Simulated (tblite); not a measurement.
## C$_{2}$H$_{10}$O$_{2}$SSi$_{2}$: geometry relaxation (part 1 of 3)

C$_{2}$H$_{10}$O$_{2}$SSi$_{2}$, computed with GFN2-xTB geometry optimisation, gas phase (tblite 0.8.0).

It belongs to a series of runs on one base structure; here: constitutional isomer.

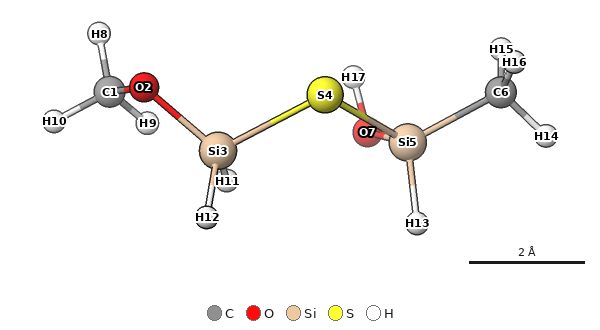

Fig. 1: The structure as given in the input (ball-and-stick view, seen at a tilt; atoms are numbered from 1 in the order of the input). Bond lengths as drawn: C–H 1.08 to 1.12 Å, C–O 1.41 Å, C–Si 1.85 Å, H–O 1.00 Å, H–Si 1.46 to 1.48 Å, O–Si 1.70 to 1.72 Å and S–Si 2.16 to 2.18 Å.

## Input
```
{"job": {"kind": "relax", "xc": "GFN2-xTB", "basis": "xTB"}, "charge": 0, "multiplicity": 1}
C      3.371100     0.522400     0.195600
O      2.768000     0.186000    -1.030500
Si     1.465900    -0.843900    -0.661000
S     -0.394900    -0.078800    -1.497100
Si    -1.847500    -0.404100     0.066500
C     -3.465200     0.430600    -0.248800
O     -1.143800     0.267100     1.485800
H      3.565200     1.619500     0.262500
H      2.706200     0.246900     1.060200
H      4.337000     0.019800     0.358400
H      1.308700    -0.886500     0.809300
H      1.651900    -2.227300    -1.090800
H     -2.023200    -1.863700     0.173200
H     -4.261800    -0.227200     0.153300
H     -3.464900     1.414400     0.292500
H     -3.693900     0.635600    -1.284600
H     -0.885700     1.201400     1.244300
```

The first line tells a small driver script what to run in tblite; the rest is the geometry in Å.

Run on 1 CPU thread, shared host.

Launched with:
```bash
OMP_NUM_THREADS=1 python <driver script> task.json out
```

## Output
```
step      E/eV     max force
  0    -661.89278    2.500
  1    -662.19028    1.724
  2    -662.32356    0.858
  3    -662.38270    0.821
  4    -662.48056    0.754
  5    -662.52677    0.634
  6    -662.59817    0.807
  7    -662.63549    0.618
  8    -662.66656    0.356
  9    -662.68402    0.370
 10    -662.70105    0.372
 11    -662.71989    0.326
 12    -662.73733    0.279
 13    -662.74777    0.197
 14    -662.75380    0.229
 15    -662.75973    0.220
 16    -662.76532    0.186
 17    -662.76999    0.154
 18    -662.77427    0.175
 19    -662.77925    0.221
 20    -662.78566    0.232
 21    -662.79371    0.235
 22    -662.80255    0.240
 23    -662.81111    0.221
 24    -662.81983    0.275
 25    -662.82974    0.270
 26    -662.83977    0.248
 27    -662.84795    0.202
 28    -662.85413    0.241
 29    -662.86067    0.254
 30    -662.86145    0.344
 31    -662.87247    0.310
 32    -662.87703    0.238
 33    -662.88513    0.210
 34    -662.88845    0.230
 35    -662.89974    0.232
 36    -662.90815    0.248
 37    -662.91199    0.195
 38    -662.91407    0.158
 39    -662.91800    0.195
 40    -662.92104    0.152
 41    -662.92459    0.080
 42    -662.92572    0.080
 43    -662.92730    0.076
 44    -662.92810    0.061
 45    -662.92892    0.067
 46    -662.92979    0.073
 47    -662.93105    0.090
 48    -662.93235    0.096
 49    -662.93332    0.075
 50    -662.93392    0.051
 51    -662.93442    0.051
 52    -662.93489    0.048
 53    -662.93526    0.048
 54    -662.93548    0.030
 55    -662.93562    0.036
 56    -662.93578    0.033
 57    -662.93599    0.037
 58    -662.93623    0.040
 59    -662.93644    0.038
 60    -662.93659    0.032
 61    -662.93673    0.026
 62    -662.93688    0.027
 63    -662.93707    0.033
 64    -662.93728    0.037
 65    -662.93748    0.039
 66    -662.93766    0.039
 67    -662.93790    0.048
 68    -662.93826    0.075
 69    -662.93874    0.087
 70    -662.93920    0.065
 71    -662.93953    0.035
 72    -662.93975    0.027
 73    -662.94000    0.051
 74    -662.94035    0.062
 75    -662.94073    0.044
 76    -662.94105    0.047
 77    -662.94137    0.046
 78    -662.94184    0.086
 79    -662.94262    0.119
 80    -662.94366    0.118
 81    -662.94464    0.067
 82    -662.94523    0.066
 83    -662.94436    0.159
 84    -662.94606    0.070
 85    -662.94650    0.063
 86    -662.94864    0.186
 87    -662.94994    0.070
 88    -662.95085    0.064
 89    -662.94895    0.278
 90    -662.95251    0.059
 91    -662.95339    0.056
 92    -662.94843    0.410
 93    -662.95604    0.047
 94    -662.95707    0.053
 95    -662.95800    0.192
 96    -662.95908    0.089
 97    -662.95969    0.086
 98    -662.96325    0.180
 99    -662.96649    0.075
100    -662.97094    0.122
101    -662.97309    0.250
102    -662.97505    0.204
103    -662.97746    0.117
104    -662.97852    0.101
105    -662.97965    0.119
106    -662.98128    0.160
107    -662.98229    0.128
108    -662.98346    0.085
109    -662.98536    0.116
110    -662.98711    0.122
111    -662.98946    0.144
112    -662.99274    0.126
113    -662.99508    0.150
114    -662.99698    0.158
115    -662.99904    0.111
116    -663.00063    0.082
117    -663.00312    0.134
118    -663.00503    0.159
119    -663.00870    0.182
120    -663.01513    0.171
121    -663.01491    0.356
122    -663.01916    0.332
123    -663.02303    0.270
124    -663.02815    0.120
125    -663.03025    0.209
126    -663.03430    0.177
127    -663.03834    0.262
128    -663.04331    0.183
129    -663.05107    0.277
130    -663.05290    0.427
131    -663.06461    0.285
132    -663.07018    0.126
133    -663.07534    0.215
134    -663.07791    0.162
135    -663.07939    0.104
136    -663.08002    0.070
137    -663.08051    0.051
138    -663.08112    0.045
139    -663.08156    0.058
140    -663.08198    0.045
141    -663.08232    0.040
142    -663.08265    0.038
143    -663.08298    0.056
144    -663.08328    0.040
145    -663.08357    0.035
146    -663.08376    0.032
147    -663.08394    0.029
148    -663.08411    0.031
149    -663.08431    0.035
150    -663.08452    0.032
151    -663.08474    0.035
152    -663.08494    0.035
153    -663.08511    0.031
154    -663.08525    0.029
155    -663.08538    0.027
156    -663.08548    0.026
157    -663.08558    0.025
158    -663.08568    0.028
159    -663.08579    0.030
160    -663.08590    0.022
161    -663.08600    0.023
162    -663.08611    0.025
163    -663.08623    0.033
164    -663.08634    0.034
165    -663.08644    0.024
166    -663.08654    0.028
167    -663.08665    0.027
168    -663.08679    0.031
169    -663.08697    0.036
170    -663.08718    0.038
171    -663.08737    0.042
172    -663.08753    0.029
173    -663.08766    0.040
174    -663.08778    0.032
175    -663.08794    0.034
176    -663.08811    0.036
177    -663.08829    0.031
178    -663.08846    0.030
179    -663.08860    0.027
180    -663.08870    0.028
181    -663.08879    0.023
182    -663.08888    0.028
183    -663.08899    0.031
184    -663.08912    0.029
185    -663.08927    0.029
186    -663.08946    0.030
187    -663.08969    0.031
188    -663.09002    0.038
189    -663.09047    0.044
190    -663.09092    0.045
191    -663.09127    0.046
192    -663.09153    0.036
193    -663.09166    0.017
194    -663.09172    0.014
195    -663.09175    0.015
196    -663.09179    0.013
197    -663.09182    0.015
198    -663.09186    0.017
199    -663.09190    0.017
200    -663.09194    0.016
201    -663.09199    0.019
202    -663.09204    0.017
203    -663.09208    0.012
204    -663.09210    0.007
```

## Trajectory as extended XYZ (Å, eV, eV/Å), 28 of the 205 frames kept, from step=0 to step=204
```
17
Properties=species:S:1:pos:R:3:forces:R:3 step=0 energy=-661.89278
C     3.3711    0.5224    0.1956    0.4270   0.9430   1.0420
O     2.7680    0.1860   -1.0305   -1.5100  -1.3020   1.5090
Si    1.4659   -0.8439   -0.6610   -0.0540   0.4510  -0.7850
S    -0.3949   -0.0788   -1.4971    0.6060  -0.0530  -0.0740
Si   -1.8475   -0.4041    0.0665    1.5290  -0.3740   1.5330
C    -3.4652    0.4306   -0.2488   -1.0180   0.8740   0.5620
O    -1.1438    0.2671    1.4858   -0.4370   0.7150  -2.1260
H     3.5652    1.6195    0.2625   -0.1840  -0.6330  -0.3220
H     2.7062    0.2469    1.0602    1.0780   0.6040  -0.5580
H     4.3370    0.0198    0.3584   -0.2860  -0.0360  -0.3670
H     1.3087   -0.8865    0.8093   -0.2720  -0.0870  -0.4420
H     1.6519   -2.2273   -1.0908    0.1280   0.2180  -0.1900
H    -2.0232   -1.8637    0.1732    0.2020   0.3500   0.2290
H    -4.2618   -0.2272    0.1533    0.3500   0.7010  -0.1950
H    -3.4649    1.4144    0.2925   -0.3410  -0.9070  -0.4480
H    -3.6939    0.6356   -1.2846    0.0400  -0.0530  -0.1010
H    -0.8857    1.2014    1.2443   -0.2580  -1.4120   0.7320
17
Properties=species:S:1:pos:R:3:forces:R:3 step=8 energy=-662.66656
C     3.4043    0.5565    0.2647    0.0200  -0.0120  -0.1330
O     2.6259    0.1005   -0.8141   -0.0070   0.1000   0.1560
Si    1.3630   -0.9061   -0.6667    0.0100   0.0940   0.0720
S    -0.3866   -0.0478   -1.5849    0.1190  -0.2100   0.1430
Si   -1.8053   -0.4056    0.0255   -0.1310  -0.0090   0.2140
C    -3.4744    0.4486   -0.2604    0.0040  -0.0380  -0.0700
O    -1.1645    0.2354    1.3804    0.0730  -0.1080   0.0430
H     3.5744    1.6299    0.1284    0.0510  -0.1680   0.0360
H     2.9038    0.3859    1.2320    0.1900   0.0480  -0.2970
H     4.3605    0.0178    0.2552   -0.1410   0.1590   0.0470
H     1.1647   -0.9466    0.7741   -0.2420  -0.2260   0.1000
H     1.6985   -2.2166   -1.2154   -0.1010   0.1510  -0.0780
H    -1.9276   -1.8446    0.2917    0.1250   0.2920  -0.0170
H    -4.2811   -0.1495    0.1465   -0.0110  -0.1880  -0.1080
H    -3.5378    1.3940    0.2683    0.1560   0.1340  -0.1070
H    -3.6675    0.6189   -1.3111   -0.1010   0.0480  -0.0380
H    -0.8571    1.1413    1.3748   -0.0150  -0.0690   0.0370
17
Properties=species:S:1:pos:R:3:forces:R:3 step=15 energy=-662.75973
C     3.4317    0.5791    0.2524    0.0080   0.0090   0.0120
O     2.5558    0.1141   -0.7332    0.0520   0.1070   0.0140
Si    1.3295   -0.9286   -0.6036    0.0480   0.1200  -0.0430
S    -0.3913   -0.0991   -1.5691   -0.0120   0.0680  -0.0680
Si   -1.8125   -0.3741    0.0334   -0.0080  -0.1050   0.1370
C    -3.4821    0.4547   -0.2963    0.0500   0.0050  -0.0440
O    -1.1399    0.1948    1.4032   -0.0740   0.0470   0.0300
H     3.6135    1.6417    0.0727    0.0330  -0.0680   0.0120
H     3.0117    0.4478    1.2535    0.0090   0.0240  -0.0390
H     4.3803    0.0334    0.2082   -0.0890   0.0300  -0.0960
H     1.0138   -1.0835    0.8016    0.0160  -0.1730   0.1350
H     1.6774   -2.1518   -1.2963    0.0260  -0.1020  -0.0320
H    -1.8537   -1.7922    0.3478   -0.0980  -0.0400  -0.0120
H    -4.2807   -0.1648    0.0990    0.0250   0.0320   0.0210
H    -3.5237    1.4150    0.2090   -0.0610   0.0200   0.0050
H    -3.6899    0.6242   -1.3444    0.0620  -0.0300  -0.0910
H    -0.8467    1.1014    1.4510    0.0120   0.0570   0.0590
17
Properties=species:S:1:pos:R:3:forces:R:3 step=23 energy=-662.81111
C     3.4425    0.6080    0.2300    0.1070   0.0440   0.0400
O     2.4406    0.2061   -0.6546   -0.0050   0.1300   0.1710
Si    1.3092   -0.9407   -0.5683    0.1400   0.0300   0.0000
S    -0.3976   -0.0918   -1.5122   -0.1580   0.0340   0.0290
Si   -1.8210   -0.3753    0.0933    0.0520   0.0550   0.0720
C    -3.4589    0.4626   -0.3420   -0.0050  -0.0300   0.0100
O    -1.1975    0.2199    1.4740    0.0110  -0.0920   0.0850
H     3.6909    1.6526    0.0377   -0.1300   0.0700  -0.0920
H     3.1269    0.5148    1.2725   -0.0150  -0.0880  -0.0560
H     4.3558    0.0281    0.0825   -0.0590  -0.1870  -0.0270
H     0.9851   -1.3419    0.7915    0.0630   0.0630   0.0810
H     1.6864   -2.1049   -1.3398    0.1250  -0.1310  -0.1270
H    -1.9078   -1.8001    0.3990   -0.0190   0.1260  -0.0030
H    -4.2656   -0.1461    0.0503   -0.1010   0.0020  -0.0720
H    -3.5509    1.4414    0.1208    0.0650   0.0080  -0.0470
H    -3.5998    0.5766   -1.4107   -0.0160  -0.0210   0.0200
H    -0.8452    1.1027    1.5648   -0.0550  -0.0130  -0.0840
17
Properties=species:S:1:pos:R:3:forces:R:3 step=30 energy=-662.86145
C     3.4579    0.6375    0.2149   -0.1950  -0.1300  -0.0280
O     2.2470    0.3471   -0.4355    0.2030  -0.1450   0.1460
Si    1.3172   -0.9742   -0.5554    0.2390  -0.0520   0.2300
S    -0.4075   -0.0855   -1.4157   -0.2780  -0.0830   0.1100
Si   -1.8463   -0.3494    0.1955    0.1250   0.0200  -0.1060
C    -3.4477    0.4623   -0.3934   -0.0260   0.0570  -0.0220
O    -1.2557    0.2101    1.6051   -0.0110   0.0600  -0.1070
H     3.7364    1.6598   -0.0571   -0.0220  -0.1110   0.0410
H     3.3262    0.5732    1.3055    0.0730  -0.0300  -0.2620
H     4.2570   -0.0474   -0.0959   -0.1900   0.0610   0.0530
H     1.0233   -1.5766    0.7576    0.0750   0.1550  -0.2280
H     1.7918   -2.0442   -1.4492    0.0150   0.3190   0.1270
H    -1.9783   -1.7602    0.4897    0.0110  -0.1380   0.0420
H    -4.3104   -0.0989   -0.0507    0.0010  -0.0250   0.0040
H    -3.5580    1.4756   -0.0172    0.0350   0.0220  -0.0410
H    -3.4796    0.4961   -1.4777   -0.0400   0.0400   0.0270
H    -0.8803    1.0867    1.6685   -0.0160  -0.0220   0.0140
17
Properties=species:S:1:pos:R:3:forces:R:3 step=38 energy=-662.91407
C     3.4509    0.6174    0.1971   -0.0940  -0.0240  -0.0370
O     2.1394    0.4316   -0.2468    0.0700  -0.0320   0.0500
Si    1.3324   -0.9431   -0.5106    0.0570   0.0050   0.0820
S    -0.4625   -0.1845   -1.3421   -0.0390  -0.0410  -0.1480
Si   -1.9018   -0.3814    0.2565    0.1060   0.0600  -0.0540
C    -3.4449    0.4725   -0.4351   -0.0260  -0.0090   0.0160
O    -1.3041    0.2193    1.6414   -0.0600  -0.0380   0.0720
H     3.7624    1.6134   -0.1190    0.0780  -0.0220   0.0000
H     3.4960    0.5574    1.2894    0.0030  -0.0570  -0.0850
H     4.1117   -0.1373   -0.2361    0.0320   0.0810   0.0690
H     1.1032   -1.6682    0.7381   -0.0020   0.0050  -0.0780
H     1.9578   -1.8119   -1.5088   -0.0350   0.1020   0.0890
H    -2.0225   -1.7906    0.5917   -0.0580   0.0260   0.0350
H    -4.3394   -0.0479   -0.1117   -0.0630   0.0240   0.0190
H    -3.5365    1.5104   -0.1257    0.0500  -0.0270   0.0830
H    -3.4297    0.4666   -1.5197    0.0020  -0.0500  -0.0200
H    -0.9195    1.0885    1.7304   -0.0220  -0.0030  -0.0900
17
Properties=species:S:1:pos:R:3:forces:R:3 step=45 energy=-662.92892
C     3.4534    0.6086    0.1949    0.0140   0.0350   0.0010
O     2.1308    0.4585   -0.2174   -0.0280   0.0150  -0.0040
Si    1.3303   -0.9158   -0.4976    0.0320  -0.0130   0.0200
S    -0.4798   -0.2383   -1.3713    0.0270  -0.0080  -0.0100
Si   -1.9026   -0.3927    0.2467   -0.0370   0.0030   0.0060
C    -3.4460    0.4667   -0.4328   -0.0390   0.0220  -0.0040
O    -1.3275    0.2187    1.6369    0.0250   0.0000  -0.0110
H     3.7897    1.5956   -0.1199    0.0360   0.0500   0.0270
H     3.5193    0.5282    1.2813    0.0150   0.0000   0.0370
H     4.0992   -0.1481   -0.2510    0.0050  -0.0400  -0.0240
H     1.1148   -1.6672    0.7347   -0.0340   0.0030  -0.0310
H     1.9999   -1.7357   -1.4977    0.0020  -0.0300  -0.0120
H    -2.0490   -1.7872    0.6185   -0.0310  -0.0530   0.0100
H    -4.3548   -0.0261   -0.1050    0.0010  -0.0350   0.0330
H    -3.5110    1.5030   -0.1124    0.0340   0.0180   0.0050
H    -3.4357    0.4561   -1.5175   -0.0230   0.0080  -0.0110
H    -0.9381    1.0877    1.6987    0.0000   0.0260  -0.0300
```

The GFN2-xTB geometry optimisation behind this (17 atoms in its input) took 7.1 s (wall time) on one thread of Intel Xeon at 2.5 GHz, with a peak memory of 0.18 GiB. The machine was shared, so the time is rough.
